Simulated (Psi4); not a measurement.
# BGeNH6 (SMILES B[NH][GeH3]): SVWN5/6-31G(d) (spherical functions)

What is the energy change on altering one bond length of BGeNH6 at SVWN5/6-31G* (spherical functions)? 

The results are computed with Psi4 1.11.

5 further runs of the same task are left out: 3 that didn't finish, 2 set aside as unsound or not needed.

## (1) The molecule

The species is BGeNH6 (9 atoms), meant as a singlet with charge 0. SMILES: `B[NH][GeH3]`. The coordinates come from a PBE0-D4/def2-TZVP relaxation.

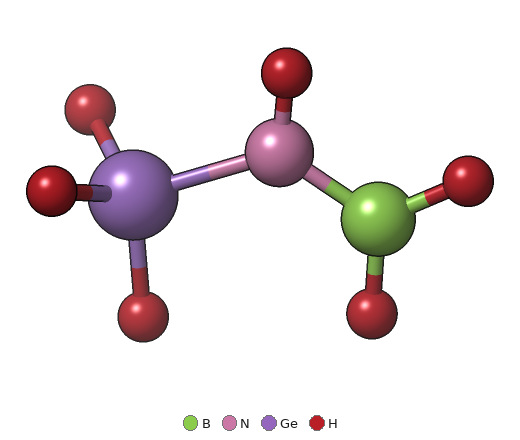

The structure, seen from a chosen angle (boron green, nitrogen pink, germanium purple, hydrogen red).

## (2) Energy and gradient at SVWN5/6-31G(d) (spherical functions)

run.py reads:

```python
import psi4

psi4.set_memory(2200000000)
psi4.set_num_threads(1)
psi4.core.set_output_file('run.log', False)

molecule = psi4.geometry("""
0 1
B     -0.874000     0.629500    -1.162900
N     -0.023300     0.687100    -0.062700
Ge     0.665200    -0.761400     0.866600
H     -1.217900    -0.440700    -1.581000
H     -1.249100     1.647000    -1.674800
H      0.253900     1.598400     0.272500
H      2.201600    -0.714800     0.804900
H      0.114900    -2.015200     0.184600
H      0.217300    -0.676000     2.335700
symmetry c1
no_reorient
no_com
""")

options = {'basis': '6-31G*', 'reference': 'rks', 'puream': True, 'e_convergence': 1e-09, 'd_convergence': 1e-08, 'scf_type': 'pk', 'dft_radial_points': 99, 'dft_spherical_points': 590}
psi4.set_options(options)

energy_value, wavefunction = psi4.gradient('scf', dft_functional={"name": "SVWN5", "x_functionals": {"LDA_X": {}}, "c_functionals": {"LDA_C_VWN": {}}}, molecule=molecule, return_wfn=True)
psi4.oeprop(wavefunction, 'DIPOLE', 'QUADRUPOLE', 'MAYER_INDICES')
print('gradient / Eh bohr^-1')
print(energy_value.np.round(6))
print(f'energy = {wavefunction.energy():.10f} Eh')
for k, v in sorted(psi4.core.scalar_variables().items()):
    print(f'{k:45s} {v:18.10f}')
```

Command:

```sh
$ python run.py
```

run.log:

```text
gradient() will perform analytic gradient computation.

   => Loading Basis Set <=

    Name: 6-31G*
    Role: ORBITAL
    Keyword: BASIS

         ---------------------------------------------------------
                                   SCF
                              RKS Reference
                        1 Threads,   2098 MiB Core
         ---------------------------------------------------------

  ==> Geometry <==

    Molecular point group: c1
    Full point group: C1

    Geometry (in Angstrom), charge = 0, multiplicity = 1:

       Center              X                  Y                   Z               Mass
    ------------   -----------------  -----------------  -----------------  -----------------
         B           -0.874000000000     0.629500000000    -1.162900000000    11.009305360000
         N           -0.023300000000     0.687100000000    -0.062700000000    14.003074004430
         GE           0.665200000000    -0.761400000000     0.866600000000    73.921177761000
         H           -1.217900000000    -0.440700000000    -1.581000000000     1.007825032230
         H           -1.249100000000     1.647000000000    -1.674800000000     1.007825032230
         H            0.253900000000     1.598400000000     0.272500000000     1.007825032230
         H            2.201600000000    -0.714800000000     0.804900000000     1.007825032230
         H            0.114900000000    -2.015200000000     0.184600000000     1.007825032230
         H            0.217300000000    -0.676000000000     2.335700000000     1.007825032230

  Running in c1 symmetry.

  Rotational constants: A =      1.07109  B =      0.09207  C =      0.08757 [cm^-1]
  Rotational constants: A =  32110.48416  B =   2760.08734  C =   2625.36899 [MHz]
  Nuclear repulsion =  177.534512165479441

  Charge       = 0
  Multiplicity = 1
  Electrons    = 50
  Nalpha       = 25
  Nbeta        = 25

  ==> Algorithm <==

  SCF Algorithm Type is PK.
  DIIS enabled.
  MOM disabled.
  Fractional occupation disabled.
  Guess Type is SAD.
  Energy threshold   = 1.00e-09
  Density threshold  = 1.00e-08
  Integral threshold = 1.00e-12

  ==> Primary Basis <==

  Basis Set: 6-31G*
    Blend: 6-31G*
    Number of shells: 36
    Number of basis functions: 72
    Number of Cartesian functions: 77
    Spherical Harmonics?: true
    Max angular momentum: 2

  ==> DFT Potential <==

   => LibXC <=

    Version 7.1.2

   => Composite Functional: SVWN5 <=

    Slater exchange
    Vosko, Wilk & Nusair (VWN5)

    Deriv               =              1
    GGA                 =          FALSE
    Meta                =          FALSE

    Exchange Hybrid     =          FALSE
    MP2 Hybrid          =          FALSE

   => Exchange Functionals <=

    1.0000         XC_LDA_X

   => Correlation Functionals <=

    1.0000     XC_LDA_C_VWN

   => LibXC Density Thresholds  <==

    XC_LDA_C_VWN:  1.00E-15
    XC_LDA_X:  1.00E-15

   => Molecular Quadrature <=

    Radial Scheme          =       TREUTLER
    Pruning Scheme         =           NONE
    Nuclear Scheme         =       TREUTLER

    Blocking Scheme        =         OCTREE
    BS radius alpha        =              1
    Pruning alpha          =              1
    Radial Points          =             99
    Spherical Points       =            590
    Total Points           =         499167
    Total Blocks           =           3520
    Max Points             =            256
    Max Functions          =             71
    Weights Tolerance      =       1.00E-15

  ==> Integral Setup <==

  Using in-core PK algorithm.
   Calculation information:
      Number of atoms:                   9
      Number of AO shells:              36
      Number of primitives:             97
      Number of atomic orbitals:        77
      Number of basis functions:        72

      Integral cutoff                 1.00e-12
      Number of threads:                 1

  Performing in-core PK
  Using 6909012 doubles for integral storage.
  We computed 208647 shell quartets total.
  Whereas there are 222111 unique shell quartets.

  ==> DiskJK: Disk-Based J/K Matrices <==

    J tasked:                  Yes
    K tasked:                   No
    wK tasked:                  No
    Memory [MiB]:             1367
    Schwarz Cutoff:          1E-12

  Cached 100.0% of DFT collocation blocks in 0.201 [GiB].

  Minimum eigenvalue in the overlap matrix is 1.3723589298E-02.
  Reciprocal condition number of the overlap matrix is 2.8985879597E-03.
    Using symmetric orthogonalization.

  ==> Pre-Iterations <==

  SCF Guess: Superposition of Atomic Densities via on-the-fly atomic UHF (no occupation information).

   -------------------------
    Irrep   Nso     Nmo
   -------------------------
     A         72      72
   -------------------------
    Total      72      72
   -------------------------

  ==> Iterations <==

                        Total Energy        Delta E     RMS |[F,P]|

   @RKS iter SAD: -2152.68972347757654   -2.15269e+03   0.00000e+00
   @RKS iter   1: -2154.24580188905838   -1.55608e+00   3.99669e-02 DIIS/ADIIS
   @RKS iter   2: -2144.71396138375030    9.53184e+00   1.12027e-01 ADIIS
   @RKS iter   3: -2155.42619777394111   -1.07122e+01   2.40371e-02 DIIS/ADIIS
   @RKS iter   4: -2155.94733951505850   -5.21142e-01   4.83304e-03 DIIS/ADIIS
   @RKS iter   5: -2155.99093005858504   -4.35905e-02   2.46129e-03 DIIS/ADIIS
   @RKS iter   6: -2156.00226494196068   -1.13349e-02   7.53815e-04 DIIS/ADIIS
   @RKS iter   7: -2156.00418773365664   -1.92279e-03   3.73877e-05 DIIS
   @RKS iter   8: -2156.00419297212648   -5.23847e-06   1.06169e-05 DIIS
   @RKS iter   9: -2156.00419342510895   -4.52982e-07   2.43300e-06 DIIS
   @RKS iter  10: -2156.00419344363809   -1.85291e-08   3.36522e-07 DIIS
   @RKS iter  11: -2156.00419344403190   -3.93811e-10   6.62137e-08 DIIS
   @RKS iter  12: -2156.00419344405100   -1.90994e-11   1.09786e-08 DIIS
   @RKS iter  13: -2156.00419344405145   -4.54747e-13   1.54734e-09 DIIS
  Energy and wave function converged.

  ==> Post-Iterations <==

   Electrons on quadrature grid:
      Ntotal   =   49.9999987305 ; deviation = -1.269e-06

    Orbital Energies [Eh]
    ---------------------

    Doubly Occupied:

       1A   -396.306056     2A    -49.116531     3A    -43.789738
       4A    -43.789315     5A    -43.789243     6A    -13.865019
       7A     -6.388455     8A     -5.972823     9A     -4.206953
      10A     -4.205417    11A     -4.205154    12A     -1.114929
      13A     -1.112512    14A     -1.111782    15A     -1.109829
      16A     -1.109650    17A     -0.771716    18A     -0.523799
      19A     -0.466852    20A     -0.383209    21A     -0.329416
      22A     -0.326614    23A     -0.311499    24A     -0.258813
      25A     -0.254220

    Virtual:

      26A     -0.021654    27A     -0.016288    28A      0.033841
      29A      0.043971    30A      0.054899    31A      0.073290
      32A      0.127849    33A      0.141821    34A      0.145531
      35A      0.177254    36A      0.208747    37A      0.219355
      38A      0.233667    39A      0.350229    40A      0.389186
      41A      0.442525    42A      0.446288    43A      0.478491
      44A      0.542533    45A      0.564908    46A      0.663804
      47A      0.709326    48A      0.759160    49A      0.827089
      50A      0.871732    51A      0.896059    52A      0.948562
      53A      1.032395    54A      1.050666    55A      1.072541
      56A      1.176699    57A      1.200024    58A      1.230319
      59A      1.252503    60A      1.564364    61A      1.736025
      62A      1.759993    63A      1.813277    64A      2.101420
      65A      2.147831    66A      2.362085    67A      2.518801
      68A      3.180746    69A      3.220244    70A      3.299055
      71A      3.302883    72A      3.336835

    Final Occupation by Irrep:
              A
    DOCC [    25 ]
    NA   [    25 ]
    NB   [    25 ]

  @RKS Final Energy: -2156.00419344405145

   => Energetics <=

    Nuclear Repulsion Energy =            177.5345121654794411
    One-Electron Energy =               -3357.7183704249828224
    Two-Electron Energy =                1112.4034895091813269
    DFT Exchange-Correlation Energy =     -88.2238246937293269
    Empirical Dispersion Energy =           0.0000000000000000
    VV10 Nonlocal Energy =                  0.0000000000000000
    Total Energy =                      -2156.0041934440514524

Computation Completed

Properties will be evaluated at   0.000000,   0.000000,   0.000000 [a0]

Properties computed using the SCF density matrix

 Multipole Moments:

 ------------------------------------------------------------------------------------
     Multipole            Electronic (a.u.)      Nuclear  (a.u.)        Total (a.u.)
 ------------------------------------------------------------------------------------

 L = 1.  Multiply by 2.5417464519 to convert [e a0] to [Debye]
 Dipole X            :        -31.7889514           32.2651839            0.4762325
 Dipole Y            :         32.2132129          -32.1421627            0.0710502
 Dipole Z            :        -40.6181484           41.2332571            0.6151087
 Magnitude           :                                                    0.7811557

 ------------------------------------------------------------------------------------

	total time  =         10 seconds =       0.17 minutes

         ------------------------------------------------------------
                                   SCF GRAD
         ------------------------------------------------------------

  ==> Geometry <==

    Molecular point group: c1
    Full point group: C1

    Geometry (in Angstrom), charge = 0, multiplicity = 1:

       Center              X                  Y                   Z               Mass
    ------------   -----------------  -----------------  -----------------  -----------------
         B           -0.874000000000     0.629500000000    -1.162900000000    11.009305360000
         N           -0.023300000000     0.687100000000    -0.062700000000    14.003074004430
         GE           0.665200000000    -0.761400000000     0.866600000000    73.921177761000
         H           -1.217900000000    -0.440700000000    -1.581000000000     1.007825032230
         H           -1.249100000000     1.647000000000    -1.674800000000     1.007825032230
         H            0.253900000000     1.598400000000     0.272500000000     1.007825032230
         H            2.201600000000    -0.714800000000     0.804900000000     1.007825032230
         H            0.114900000000    -2.015200000000     0.184600000000     1.007825032230
         H            0.217300000000    -0.676000000000     2.335700000000     1.007825032230

  Nuclear repulsion =  177.534512165479441

  ==> Basis Set <==

  Basis Set: 6-31G*
    Blend: 6-31G*
    Number of shells: 36
    Number of basis functions: 72
    Number of Cartesian functions: 77
    Spherical Harmonics?: true
    Max angular momentum: 2

  ==> DirectJKGrad: Integral-Direct SCF Gradients <==

    Gradient:                    1
    J tasked:                  Yes
    K tasked:                   No
    wK tasked:                  No
    Integrals threads:           1
    Schwarz Cutoff:          1E-12

  ==> DFT Potential <==

   => LibXC <=

    Version 7.1.2

   => Composite Functional: SVWN5 <=

    Slater exchange
    Vosko, Wilk & Nusair (VWN5)

    Deriv               =              1
    GGA                 =          FALSE
    Meta                =          FALSE

    Exchange Hybrid     =          FALSE
    MP2 Hybrid          =          FALSE

   => Exchange Functionals <=

    1.0000         XC_LDA_X

   => Correlation Functionals <=

    1.0000     XC_LDA_C_VWN

   => LibXC Density Thresholds  <==

    XC_LDA_C_VWN:  1.00E-15
    XC_LDA_X:  1.00E-15

   => Molecular Quadrature <=

    Radial Scheme          =       TREUTLER
    Pruning Scheme         =           NONE
    Nuclear Scheme         =       TREUTLER

    Blocking Scheme        =         OCTREE
    BS radius alpha        =              1
    Pruning alpha          =              1
    Radial Points          =             99
    Spherical Points       =            590
    Total Points           =         499167
    Total Blocks           =           3520
    Max Points             =            256
    Max Functions          =             71
    Weights Tolerance      =       1.00E-15

  -Total Gradient:
     Atom            X                  Y                   Z
    ------   -----------------  -----------------  -----------------
       1       -0.002007252298     0.001679477894    -0.002628963781
       2        0.003321722399     0.011335823118     0.004011351116
       3        0.001472878613    -0.003821883870     0.002077964167
       4        0.001121341349     0.005315948575     0.001301916585
       5        0.001128438170    -0.005138074623     0.001596576929
       6       -0.004281932180    -0.011302793411    -0.005266274571
       7       -0.003210520740    -0.000003189143     0.000114272279
       8        0.001521556773     0.002007613615     0.001906254063
       9        0.000940074584    -0.000079584818    -0.003104762911

	total time  =          5 seconds =       0.08 minutes

Properties will be evaluated at   0.000000,   0.000000,   0.000000 [a0]
OEProp: No title given, name of density matrix used for the following properties is 'SCF density'

 Multipole Moments:

 ------------------------------------------------------------------------------------
     Multipole            Electronic (a.u.)      Nuclear  (a.u.)        Total (a.u.)
 ------------------------------------------------------------------------------------

 L = 1.  Multiply by 2.5417464519 to convert [e a0] to [Debye]
 Dipole X            :        -31.7889514           32.2651839            0.4762325
 Dipole Y            :         32.2132129          -32.1421627            0.0710502
 Dipole Z            :        -40.6181484           41.2332571            0.6151087
 Magnitude           :                                                    0.7811557

 L = 2.  Multiply by 1.3450342976 to convert [e a0^2] to [Debye ang]
 Quadrupole XX       :       -117.5885904           92.8418069          -24.7467835
 Quadrupole XY       :         79.6290173          -79.0537204            0.5752969
 Quadrupole XZ       :       -107.4411101          106.8691143           -0.5719959
 Quadrupole YY       :       -144.8756931          122.5879026          -22.2877905
 Quadrupole YZ       :        105.0672954         -104.3775760            0.6897194
 Quadrupole ZZ       :       -176.2906932          151.1891250          -25.1015682
 Traceless XX        :         28.6630685          -29.3644713           -0.7014028
 Traceless YY        :          1.3759658            0.3816244            1.7575902
 Traceless ZZ        :        -30.0390343           28.9828468           -1.0561875

 ------------------------------------------------------------------------------------

  Mayer Bond Indices:

  Irrep: 1 Size: 9 x 9

                 1                   2                   3                   4                   5

    1     0.00000000000000     1.46307437330064     0.05616571213476     0.95721185030381     0.96628363309762
    2     1.46307437330064     0.00000000000000     1.00754960577500    -0.00345350729807    -0.00591528400143
    3     0.05616571213476     1.00754960577500     0.00000000000000     0.02247851903496     0.01672178766354
    4     0.95721185030381    -0.00345350729807     0.02247851903496     0.00000000000000    -0.00684705819614
    5     0.96628363309762    -0.00591528400143     0.01672178766354    -0.00684705819614     0.00000000000000
    6    -0.00403862860442     0.81966668968758     0.00490883592628     0.01060356354468     0.00069101821855
    7     0.01219810338514     0.01505912186950     0.91534823515727     0.00031572133711     0.00129160444258
    8    -0.00064249873337     0.00754338640039     0.94054342695341     0.00229737632044     0.00012624449492
    9     0.01220595634999     0.01506528879478     0.91530991350154     0.00031424646943     0.00128909792265

                 6                   7                   8                   9

    1    -0.00403862860442     0.01219810338514    -0.00064249873337     0.01220595634999
    2     0.81966668968758     0.01505912186950     0.00754338640039     0.01506528879478
    3     0.00490883592628     0.91534823515727     0.94054342695341     0.91530991350154
    4     0.01060356354468     0.00031572133711     0.00229737632044     0.00031424646943
    5     0.00069101821855     0.00129160444258     0.00012624449492     0.00128909792265
    6     0.00000000000000     0.00009766393466     0.00516594481432     0.00009792357651
    7     0.00009766393466     0.00000000000000     0.01232787119860     0.01760071011026
    8     0.00516594481432     0.01232787119860     0.00000000000000     0.01233873604647
    9     0.00009792357651     0.01760071011026     0.01233873604647     0.00000000000000

  Atomic Valences:

 #  #
 Irrep: 1
      1:    3.462458501234164
      2:    3.318589674528373
      3:    3.879026036146767
      4:    0.982920711516222
      5:    0.973641043642284
      6:    0.837193011098168
      7:    0.974239031435120
      8:    0.979700487495176
      9:    0.974221872771639
```

The script printed:

```text
gradient / Eh bohr^-1
[[-2.0070e-03  1.6790e-03 -2.6290e-03]
 [ 3.3220e-03  1.1336e-02  4.0110e-03]
 [ 1.4730e-03 -3.8220e-03  2.0780e-03]
 [ 1.1210e-03  5.3160e-03  1.3020e-03]
 [ 1.1280e-03 -5.1380e-03  1.5970e-03]
 [-4.2820e-03 -1.1303e-02 -5.2660e-03]
 [-3.2110e-03 -3.0000e-06  1.1400e-04]
 [ 1.5220e-03  2.0080e-03  1.9060e-03]
 [ 9.4000e-04 -8.0000e-05 -3.1050e-03]]
energy = -2156.0041934441 Eh
CURRENT ENERGY                                  -2156.0041934441
CURRENT REFERENCE ENERGY                        -2156.0041934441
DD SOLVATION ENERGY                                 0.0000000000
DFT FUNCTIONAL TOTAL ENERGY                     -2156.0041934441
DFT TOTAL ENERGY                                -2156.0041934441
DFT VV10 ENERGY                                     0.0000000000
DFT XC ENERGY                                     -88.2238246937
GRID ELECTRONS ALPHA                               24.9999993653
GRID ELECTRONS BETA                                24.9999993653
GRID ELECTRONS TOTAL                               49.9999987305
NUCLEAR REPULSION ENERGY                          177.5345121655
ONE-ELECTRON ENERGY                             -3357.7183704250
PCM POLARIZATION ENERGY                             0.0000000000
PE ENERGY                                           0.0000000000
SCF ITERATION ENERGY                            -2156.0041934441
SCF ITERATIONS                                     13.0000000000
SCF TOTAL ENERGY                                -2156.0041934441
TWO-ELECTRON ENERGY                              1112.4034895092
XC GRID RADIAL POINTS                              99.0000000000
XC GRID SPHERICAL POINTS                          590.0000000000
XC GRID TOTAL POINTS                           499167.0000000000
```

It took 16 s on 1 thread of AMD EPYC 7R43 (Zen 3), shared host; peak memory 0.52 GiB.

(Continued in part 2 of 2.)
